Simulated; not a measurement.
# SVWN5/def2-TZVPP run of H2CO (formaldehyde)

What is the electronic atomisation energy of H2CO (formaldehyde) at SVWN5/def2-TZVPP? 

Program for the calculation: unnamed code.

45 further runs of the same task are left out: 45 set aside as unsound or not needed.

## (1) The structure to begin with

H2CO: 4 atoms, total charge 0, spin state singlet. SMILES: `C=O`. The shape is that of a PBE0-D4/def2-TZVP optimisation.

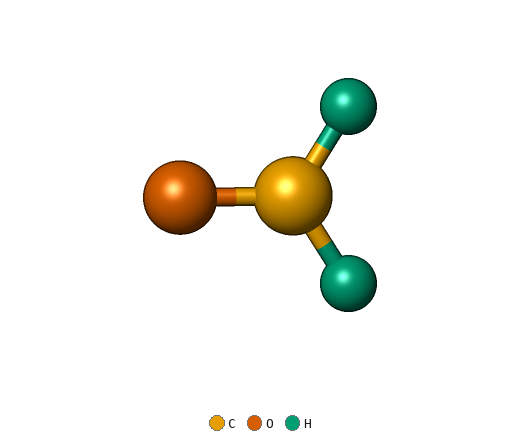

Viewed from a chosen angle; carbon amber, oxygen orange, hydrogen teal.

## (2) A single-point energy at SVWN5/def2-TZVPP

Contents of job.yaml:

```yaml
crystal:
  periodic: [false, false, false]
  atoms:
    - {symbol: C, position_ang: [-0.002800, -0.002200, -0.003300]}
    - {symbol: O, position_ang: [0.692000, 0.544400, 0.801300]}
    - {symbol: H, position_ang: [-0.544800, 0.559700, -0.790500]}
    - {symbol: H, position_ang: [-0.144300, -1.101900, -0.007500]}
basis:
  gaussian:
    orbitals: def2-TZVPP
hamiltonian:
  xc: {name: SVWN5}
accuracy: high
output:
  orbitals: {seedname: orbitals}
```

Launch:

```
$ dft run job.yaml --threads 1 --pin off --max-ram 3480MiB --events-out events.jsonl --progress --plain --runs-dir runs
```

Log:

```text
Warning: RAYON_NUM_THREADS=1 ignored (pool sized by the plan → 1); use --threads N
Functional definition: SVWN5
  name "SVWN5"
  exchange = slater_x
  correlation = vwn5_c
1489 factors; integrals over basis functions are off by at most 3.3e-9 eV
mean field evaluation 1: about -3088.2502 eV, gradient 4.6e1 eV
mean field evaluation 2: about -3076.1749 eV, gradient 9.2e1 eV
mean field evaluation 4: about -3092.2879 eV, gradient 3.9e0 eV
mean field evaluation 8: about -3092.3204 eV, gradient 2.1e-2 eV
mean field evaluation 16: about -3092.3204 eV, gradient 1.4e-7 eV
mean field -3092.32038685 eV, -113.6406781668 hartree, gradient 1.7e-8 eV, S^2 0.000000; 0 other end points of the search recorded, 0 dependent functions left out
reference -3092.32038948 eV, -113.6406782632 hartree; 8, 8 occupied and 82, 82 virtual orbitals, 1489 factors
Total energy: -3092.32038948 eV, -113.6406782632 hartree
```

Wall time 1.9 s (1 thread of Arm Neoverse V1, shared host); peak memory 0.16 GiB.

## (3) The C atom at the same level

Contents of molecule.yaml:

```yaml
crystal:
  periodic: [false, false, false]
  atoms:
    - {symbol: C, position_ang: [0.000000, 0.000000, 0.000000]}
basis:
  gaussian:
    orbitals: def2-TZVPP
magnetization:
  spin_polarized: true
  initial_magnetization: 2
hamiltonian:
  xc: {name: SVWN5}
accuracy: high
```

Run the same way, it converges to -37.46739 Eh (log not shown).

## (4) The H atom, same level

Contents of input.yaml:

```yaml
crystal:
  periodic: [false, false, false]
  atoms:
    - {symbol: H, position_ang: [0.000000, 0.000000, 0.000000]}
basis:
  gaussian: {orbitals: def2-TZVPP}
magnetization: {spin_polarized: true, initial_magnetization: 1}
hamiltonian: {xc: {name: SVWN5}}
accuracy: high
```

Run the same way, it converges to -0.47834 Eh (log not shown).

## (5) The O atom

Contents of job.yaml:

```yaml
crystal:
  periodic: [false, false, false]
  atoms:
    - {symbol: O, position_ang: [0.000000, 0.000000, 0.000000]}
basis:
  gaussian: {orbitals: def2-TZVPP}
magnetization: {spin_polarized: true, initial_magnetization: 2}
hamiltonian: {xc: {name: SVWN5}}
accuracy: high
```

Run the same way, it converges to -74.52557 Eh (log not shown).

## (6) Summary of results

At SVWN5/def2-TZVPP:

| quantity | value |
| --- | --- |
| molecule: total energy | -113.64068 Eh |
| molecule: HOMO energy | -6.27 eV |
| molecule: LUMO energy | -2.79 eV |
| molecule: HOMO–LUMO gap | 3.49 eV |
| C atom: total energy | -37.46739 Eh |
| C atom: ⟨S²⟩ | 2.003 |
| H atom: total energy | -0.47834 Eh |
| H atom: ⟨S²⟩ | 0.750 |
| O atom: total energy | -74.52557 Eh |
| O atom: ⟨S²⟩ | 2.003 |
| electronic atomisation energy | 18.804 eV |

In words: Taking the molecule apart into free atoms costs 18.80 eV (1814 kJ/mol), before zero-point energy and without spin-orbit coupling.
